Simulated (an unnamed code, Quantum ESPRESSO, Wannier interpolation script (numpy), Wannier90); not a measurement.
**Turning the moments of 2H MoI2 monolayer**

The moments of 2H MoI2 monolayer are set along different axes. Does the Hall vector follow them, and does its size change?

Method: PBE with U = 1 eV on Mo, plane waves, spinors with spin–orbit coupling; Wannier interpolation on the unnamed code's states.

### 1. Set-up

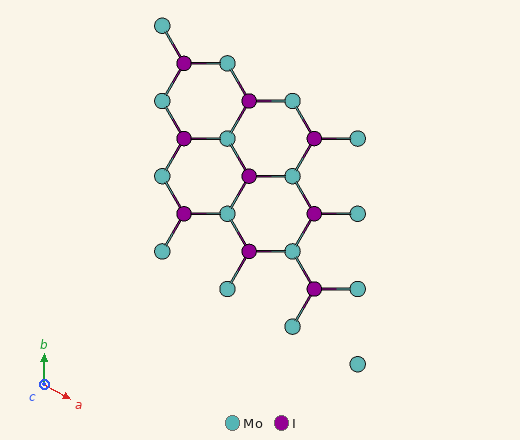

Start, viewed from above; molybdenum teal, iodine purple. 3×3×1 cells are drawn. Bonds to atoms that aren't drawn are left out. Some periodic images of atoms are drawn too.

The cell holds 3 atoms: 1 Mo and 2 I. Cell: a = 3.733 Å, b = 3.733 Å, c = 16.790 Å, α = 90.0°, β = 90.0°, γ = 120.0°. own sheet built from covalent radii, 13 A of vacuum; start for a relaxation. Vacuum lies along c.

 

### 2. Coarse relaxation

The built sheet is only a guess, so atoms and in-plane cell are relaxed first, cheaply: no spin–orbit coupling and a coarse mesh. The height of the cell is held.

Contents of input.yaml:

```yaml
crystal:
  lattice:
    - [3.73282, 0.0, 0.0]
    - [-1.86641, 3.232717, 0.0]
    - [0.0, 0.0, 16.79]
  atoms:
    - { symbol: Mo, position: [0.0, 0.0, 0.5], spin: 2.0 }
    - { symbol: I, position: [0.33333333, 0.66666667, 0.6130103] }
    - { symbol: I, position: [0.33333333, 0.66666667, 0.3869897] }
magnetization:
  spin_polarized: true
kpoints:
  mp_grid: { grid: [5, 5, 1] }
scf:
  occupations: { method: fermi_dirac, width: 0.05 }
  max_iter: 100
hamiltonian:
  xc: pbe
  hubbard: { sites: [{ species: Mo, l: d, u_eff: 1.0 }] }
relax:
  adjacent_minimum: "off"
  f_tol: 0.05
  max_steps: 40
  cell: { fix: [c, alpha, beta] }
```

The run is started by

```console
$ dft run input.yaml --threads 4 --pin off --max-ram 10240MiB --backend cpu --events-out ev --progress --plain --runs-dir out
```

Numbers of over 12 decimals in the logs are rounded to 6 here.

What it wrote:

```text
Mo: projections on atomic orbitals take those of the free atom [Ar 3d10] 4s2 4p6 4d5 5s1, of charge +0.00 (hamiltonian.pseudopotentials.projection_atoms); the dataset's partial waves leave at most 6.0e-6 of an orbital's norm unspanned inside its sphere
[...]
cell:  # Å, volume = 216.0380 Å³
    - [3.854556, 0, 0.0]
    - [-1.927278, 3.338144, 0.0]
    - [0.0, 0.0, 16.79]
  atoms:
    - { symbol: Mo, position: [3.7007434429898756e-17, 3.2895496857430804e-17, 0.500000] }
    - { symbol: I, position: [0.333333, 0.666667, 0.606399] }
    - { symbol: I, position: [0.333333, 0.666667, 0.393601] }
[key lines of the parts left out:]
SCF converged after 10 iterations
Magnetization: 2.0003 μB (25.0002 up, 22.9998 down)
Free energy (F): -19979.790520 eV
Fermi energy:    2.299038 eV
P = ⅓ Tr σ = 0.0051 GPa (0.051 kbar)
```

It took 12 s on 4 threads of Arm Neoverse V1, shared host; peak memory 0.55 GiB; 44 s of CPU time.

Step by step:

```
step  energy less that of the first step (eV)  largest force component (eV/Å)  pressure (GPa)  volume (Å³)
   1                                   0.0000                          0.4725            0.03       202.61
   2                                  -0.0323                          0.6830            0.83       218.49
   3                                  -0.0831                          0.0313            0.07       214.03
   4                                  -0.0842                          0.0019            0.04       215.46
   5                                  -0.0843                          0.0031            0.01       216.04
  6*                                  -0.0850                          0.0030            0.01       216.04
```

Relaxation steps marked * repeat the geometry before them on a plane-wave basis chosen anew for their cell, so energy and pressure can jump there.

Forces are held to the 12 operations that the run works with; a distortion that breaks them can't arise in this run.

```
cell as run  before  after  change
      a (Å)   3.733  3.855  +3.3 %
      b (Å)   3.733  3.855  +3.3 %
```

The atoms that moved most (Å, along periodic axes as changes of fractional coordinates times the final cell, across vacuum about the mean position):

```
atom     dx     dy      dz  length
  I2  0.000  0.000  -0.111   0.111
  I3  0.000  0.000   0.111   0.111
```

Final coordinates:

```xyz
3
Lattice="3.8546 0.0000 0.0000 -1.9273 3.3381 0.0000 0.0000 0.0000 16.7900" Properties=species:S:1:pos:R:3
Mo    0.0000    0.0000    8.3950
I     0.0000    2.2254   10.1814
I     0.0000    2.2254    6.6086
```

### 3. Relaxation

A finer mesh and a tighter force limit carry the relaxation on; a new start also renews the basis for the changed cell.

input.yaml, the sections that differ from step 2:

```yaml
crystal:
  lattice:
    - [3.854556191, 0.0, 0.0]
    - [-1.9272780955, 3.3381435817, 0.0]
    - [0.0, 0.0, 16.79]
  atoms:
    - { symbol: Mo, position: [0.0, 0.0, 0.5], spin: 2.0 }
    - { symbol: I, position: [0.3333333333, 0.6666666667, 0.606398599] }
    - { symbol: I, position: [0.3333333333, 0.6666666667, 0.393601401] }
kpoints:
  mp_grid: { grid: [7, 7, 1] }
relax:
  adjacent_minimum: "off"
  f_tol: 0.01
  max_steps: 60
  cell: { fix: [c, alpha, beta] }
# magnetization, scf, hamiltonian: as in step 2
```

What it wrote:

```text
[...]
Crystal: 3 atoms, lattice volume = 216.038 Å³
Basis set: ecut = 420 eV, 4209 PW (Γ), exchange–correlation on 54×54×240 points (8 copies of the dense FFT grid, shifted against one another)
Bands: 30, of which v1, the nominal top of the filled ones, is band 24 counted from 1 (23 counted from 0)
Symmetry: 12 space group operations
[...]
--- Relaxed structure (1 steps of the walk, 1 accepted, 1 SCFs on fresh bases) ---
[...]
cell:  # Å, volume = 216.0380 Å³
    - [3.854556, 0.0, 0.0]
    - [-1.927278, 3.338144, 0.0]
    - [0.0, 0.0, 16.79]
  atoms:
    - { symbol: Mo, position: [0.0, -2.8783559898885975e-17, 0.5] }
    - { symbol: I, position: [0.333333, 0.666667, 0.606398599] }
    - { symbol: I, position: [0.333333, 0.666667, 0.393601401] }
[key lines of the parts left out:]
SCF converged after 7 iterations
Magnetization: 2.0083 μB (25.0041 up, 22.9959 down)
Free energy (F): -19979.792363 eV
Fermi energy:    2.268076 eV
P = ⅓ Tr σ = -0.0125 GPa (-0.125 kbar)
```

Elapsed: 7 s, on 4 threads; peak memory 0.58 GiB; 26 s of CPU time.

Little changed from the start: no atom moved by 0.005 Å and no cell edge by 0.1 %.

The relaxations use PAW potentials, the runs below norm-conserving ones.

### 4. Self-consistent run, the unnamed code

Without spin–orbit coupling the anomalous Hall conductivity of a collinear magnet vanishes, so the run uses two-component states. It also sets the energy scale for the windows of the Wannier step. With the coupling on, the direction of the moments lowers the symmetry and decides which components may be finite. A path through the zone is solved too, as a test for the model.

Starting order: parallel moments, majority spin along (0.00, 0.00, 1.00).

Contents of input.yaml:

```yaml
crystal:
  lattice:
    - [3.854556191, 0.0, 0.0]
    - [-1.9272780955, 3.3381435817, 0.0]
    - [0.0, 0.0, 16.79]
  atoms:
    - { symbol: Mo, position: [0.0, 0.0, 0.5], spin: 2.0, spin_axis: [0.0, 0.0, 1.0] }
    - { symbol: I, position: [0.3333333333, 0.6666666667, 0.606398599] }
    - { symbol: I, position: [0.3333333333, 0.6666666667, 0.393601401] }
kpoints:
  mp_grid: { grid: [6, 6, 1] }
  band_path:
    path:
      - [0.0, 0.0, 0.0]
      - [0.5, 0.0, 0.0]
      - [0.3333333333, 0.3333333333, 0.0]
      - [0.0, 0.0, 0.0]
    npoints: 15
scf:
  occupations: { method: fermi_dirac, width: 0.05 }
  n_extra_bands: 10
  max_iter: 120
hamiltonian:
  xc: pbe
  pseudopotentials: { kind: nc_fr }
  hubbard: { sites: [{ species: Mo, l: d, u_eff: 1.0 }] }
magnetization:
  noncollinear: true
  spin_orbit: true
basis:
  ecutwfc: 870.0
output:
  write_bands: true
  eigenvalues: true
checkpoint:
  write: ck
```

What it wrote:

```text
Warning: basis.ecutwfc = 870 eV is below the records' recommended 1088.45545 eV, and the density's cutoff is lower with it unless basis.ecutrho_ratio is high enough to keep the records' density cutoff: compare with a run at a higher cutoff
[...]
Crystal: 3 atoms, lattice volume = 216.038 Å³
Basis set: ecut = 870 eV, 12669 PW (Γ)
[...]
k-point 0: bands = [... 24 lower, -0.2845, 1.0202, 1.3321, 1.4677, 1.6895, 1.8819, 2.2689, 2.5664, ... 6 higher]
  k-point 1: bands = [... 24 lower, -0.5201, 0.9596, 1.0787, 1.2796, 1.5410, 2.0541, 2.3681, 2.6189, ... 6 higher]
  k-point 2: bands = [... 24 lower, -0.8356, 0.7015, 0.8393, 1.0118, 2.0930, 2.4913, 2.6650, 2.8772, ... 6 higher]
  k-point 9: bands = [... 24 lower, -0.3941, 0.3278, 1.6744, 1.8224, 1.9898, 2.1020, 2.7400, 2.9511, ... 6 higher]
Occupation matrices written to <dir>
[key lines of the parts left out:]
SCF converged after 15 iterations
Magnetization: |M| = 2.1021 μB,  M = (+0.0000, +0.0000, +2.1021) μB
Free energy (F): -2614.805256 eV
Fermi energy:    1.533216 eV
```

The job ended after 79 s (4 threads; peak memory 2.7 GiB; 5.2 min of CPU time).

Read from the output:

| Quantity | Value |
| --- | --- |
| Fermi energy | 1.533 eV |
| magnetization | 2.102 μB |

The run ends ferromagnetic, in the typed pattern.

The cutoff lies under the one recommended for these potentials, to save time; total energies need not be converged at it.

### 5. Topological invariants

The run restarts from the converged density, follows the filled states over planes of the zone, and reads parities where the symmetry of the state allows it.

input.yaml, the sections that differ from step 4:

```yaml
kpoints:
  mp_grid: { grid: [6, 6, 1] }
checkpoint:
  read: ck
output:
  topological_invariants: true
# crystal, scf, hamiltonian, magnetization, basis: as in step 4
```

What it wrote:

```text
[...]
Crystal: 3 atoms, lattice volume = 216.038 Å³
Basis set: ecut = 870 eV, 12669 PW (Γ)
Bands: 38, of which v1, the nominal top of the filled ones, is band 28 counted from 1 (27 counted from 0)
Symmetry: 6 space group operations + 6 with time reversal
[...]
k-points: 10 of 36 (time reversal used)
[...]
smallest direct gap kept (no minimum is searched for): 2.96e-4 eV, known to 1.6e-3 eV, at k = (0.9583, 0.9167, 0.0000) in reciprocal vectors
  plane       C
  k3 = 0      –   in a cell that reaches it, or an image of one, bands 28 and 29 are not found separated: smallest gap kept 2.96e-4 eV, known to 1.6e-3 eV, at k = (0.9583, 0.9167, 0.0000) in reciprocal vectors
[key lines of the parts left out:]
Converged-ψ floor refinement (derivative, response, wavefunction or occupation consumer): ⟨swp⟩=8.8  Hψ=1935  notcnv=0
SCF converged after 3 iterations
Magnetization: |M| = 2.1021 μB,  M = (+0.0000, +0.0000, +2.1021) μB
Free energy (F): -2614.805256 eV
Fermi energy:    1.533241 eV
```

The job ended after 78 s (4 threads; peak memory 2.7 GiB; 5 min of CPU time).

Planes of the zone:

```
normal   place                         result
    b3  centre  bands touch or are unresolved
```

The lowest 28 bands and the next ones touch, or come too close for this mesh to tell, so no index of the whole zone is read.

### 6. The Wannier set

The dense sums are done on a tight-binding model made from this coarse mesh. The frozen window covers the Fermi energy, where the model has to be best; the outer window reaches high to give the trial orbitals states to project on.

Trial orbitals: Mo 5s, Mo 4d, I 5s and I 5p (28 spinor functions). The windows are counted from the Fermi energy of the run before: outer to 10.0 eV above it, frozen to 2.1 eV.

input.yaml, as its differences from that of step 5:

```diff
@@ -26,3 +26,12 @@
   read: ck
+  post_process_only: true
 output:
-  topological_invariants: true
+  wannier:
+    kmesh: [4, 4, 1]
+    projections:
+      - { species: Mo, l: s, shell: 5 }
+      - { species: Mo, l: d, shell: 4 }
+      - { species: I, l: s, shell: 5 }
+      - { species: I, l: p, shell: 5 }
+    seedname: w
+    disentanglement: { window: [-13.5, 11.53], frozen_window: [-13.5, 3.62] }
```

What it wrote:

```text
[...]
davidson cushion auto → off  (block headroom 10 ≥ Hubbard manifold empty extent 5; pin scf.eigensolver.cushion to override)
Crystal: 3 atoms, lattice volume = 216.038 Å³
Basis set: ecut = 870 eV, 12669 PW (Γ)
Bands: 38, of which v1, the nominal top of the filled ones, is band 28 counted from 1 (27 counted from 0)
Symmetry: 6 space group operations + 6 with time reversal
[...]
--- Band table (eV; the first three rows and the last of 10) ---
  k-point 0: bands = [... 24 lower, -0.2845, 1.0202, 1.3321, 1.4677, 1.6895, 1.8819, 2.2689, 2.5664, ... 6 higher]
  k-point 1: bands = [... 24 lower, -0.5201, 0.9596, 1.0787, 1.2796, 1.5410, 2.0541, 2.3681, 2.6189, ... 6 higher]
  k-point 2: bands = [... 24 lower, -0.8356, 0.7015, 0.8393, 1.0118, 2.0930, 2.4913, 2.6650, 2.8772, ... 6 higher]
  k-point 9: bands = [... 24 lower, -0.3941, 0.3278, 1.6744, 1.8224, 1.9898, 2.1020, 2.7400, 2.9511, ... 6 higher]
[key lines of the parts left out:]
Magnetization: |M| = 2.1021 μB,  M = (+0.0000, -0.0000, +2.1021) μB
Free energy (F): -2614.805256 eV
Fermi energy:    1.533216 eV
```

Wall time 2.1 min (4 threads); peak memory 2.6 GiB; 8.1 min of CPU time.

The run warns that some states missed the solver's threshold; the test on the path below shows whether that reached the model.

The run wrote the overlaps, projections and energies for the next step.

(Continued in part 2 of 2.)

[Logs and program files are shortened in this print: banners, set-up blocks, solver, clock and traceback lines can be left out without a mark of their own.]

[Logs are printed without paths, hosts, clocks, repeated set-up lines and the standing remarks that a program may print on its own settings, such as how far it seeks lower states.]

[Hosts, paths, dates, database ids (printed as entryN), source tags and the programs' standing remarks are cut or masked in the printed files.]

[Where a cell is said to come from a database of computed structures, the database is the Materials Project.]

[Lattice constants of own cells that a recipe calls measured were typed without a cited source.]

[This study's Quantum ESPRESSO runs used version 7.5.]
